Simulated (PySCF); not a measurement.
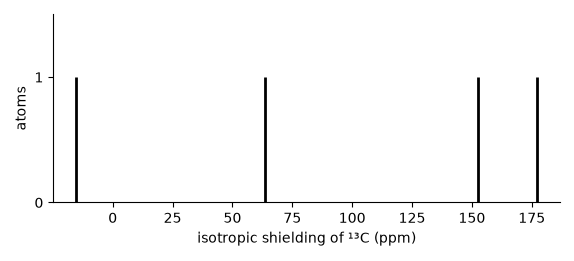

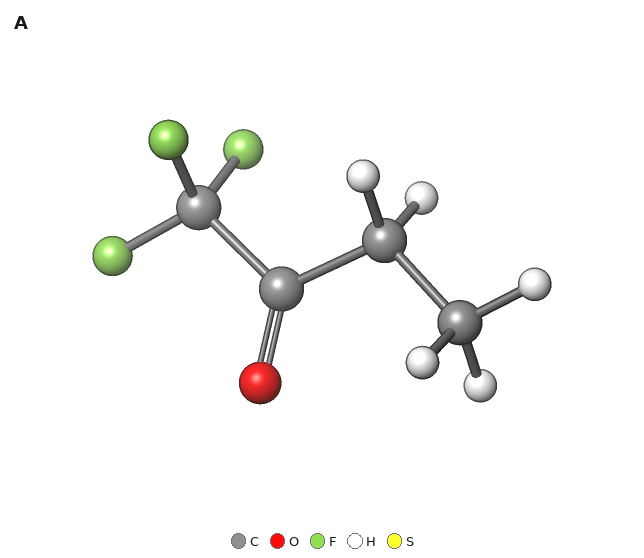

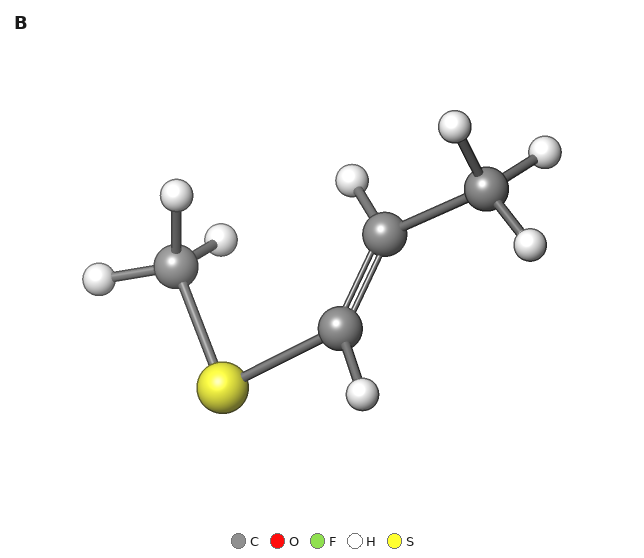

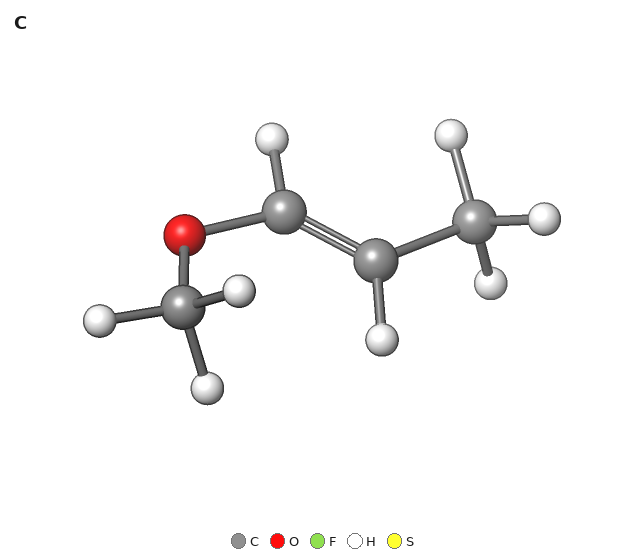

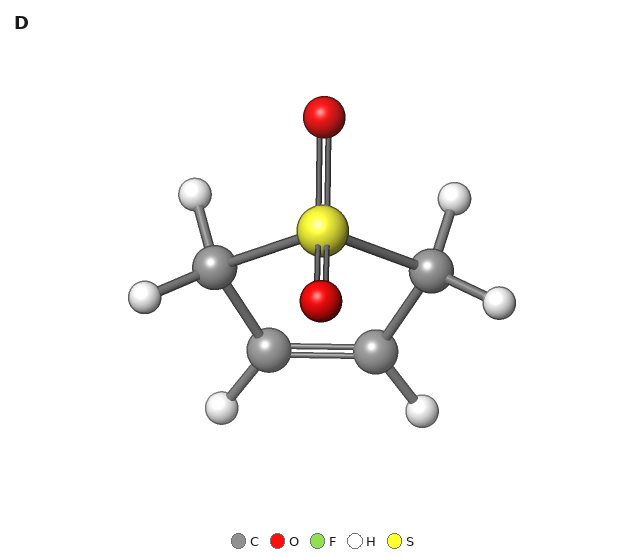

The sticks are computed shieldings of one of the molecules, for one fixed geometry (PBE0-D3(BJ)/def2-SVP) with near-equal lines merged to their mean. Low shielding means a high chemical shift. Method: GIAO PBE0/pcSseg-1 NMR shielding, non-relativistic, gas phase (PySCF 2.14.0).

Which molecule gives this pattern?

A, `CCC(=O)C(F)(F)F`. Its 4 C atoms give lines at −15.3, 63.6, 152.6, 177.2 ppm.

Timing: 4 timed runs behind this (PBE0/pcSseg-1 NMR shielding; inputs of 13 atoms) needed 7.4 to 14 s of wall time each, on one thread (processor not recorded).
